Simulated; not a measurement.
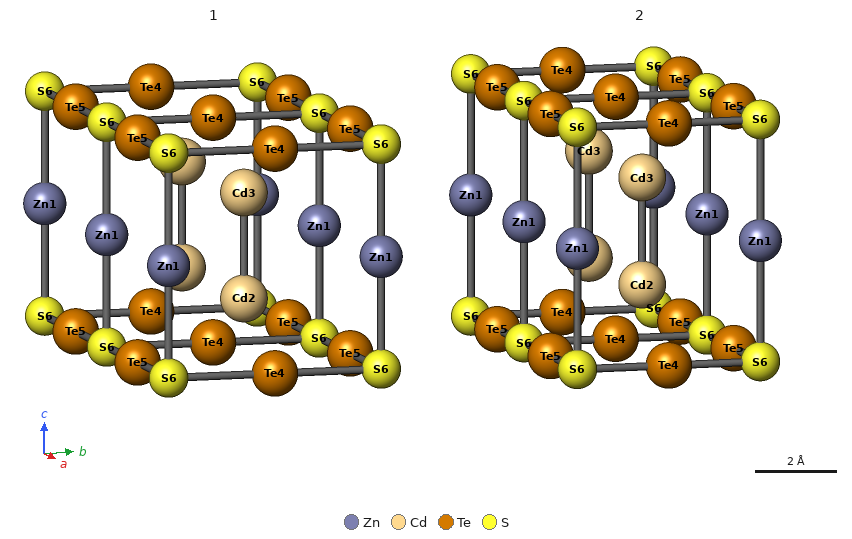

Two geometries of solid ZnCd₂Te₂S (a generated structure, set up in P4/mmm) (coarse preliminary run), drawn at one scale. One is the start of a relaxation, the other its converged end. Style: ball-and-stick. Shown: the cell of the calculation, repeated 2 × 1 × 1 with one cell outlined, slightly off an axis.

All numbers below come from DFT PBE, scalar-relativistic, plane waves, PAW. Set-up: plane-wave cutoff 420 eV; k-point mesh 4 × 4 × 4; occupations gaussian; smearing width 0.1 eV; no spin polarisation; cell and atoms relaxed; force threshold 0.04 eV/Å; at most 70 steps.

### Which geometry has the lower energy?

Structure 1 is the relaxed one. The largest moves relative to the cell, 0.082 Å, are those of Cd2 and Cd3. Cd3 goes along +c. Zn and Te and S stay in place. The drawn cell changes as follows: a = b 4.743 → 5.511 Å (+16.2 %), c 6.089 → 5.655 Å (−7.1 %); the volume changes by +25.4 %. Some distances before and after: Te4–Te5 3.354 → 3.897 Å, Te4–S6 2.372 → 2.756 Å, Zn1–S6 3.044 → 2.827 Å, Cd2–Cd3 2.694 → 2.665 Å. The space group stays P4/mmm (No. 123). The energy falls by 519 meV per atom in 8 accepted moves (10 points after the start). Largest force component: 0.92 eV/Å at the start, 0.0013 eV/Å at the end. Pressure: 20.72 GPa at the start and 0.16 GPa at the end. The SCF was repeated twice at an unchanged geometry on a basis and grid sized afresh for the cell, which shifted the energy by 9.5 meV per atom at most. Cost: 4 min on 1 thread of Intel(R) Xeon(R) Processor @ 2.50GHz (Skylake/Cascade Lake), on a shared host, peak memory 0.54 GiB.
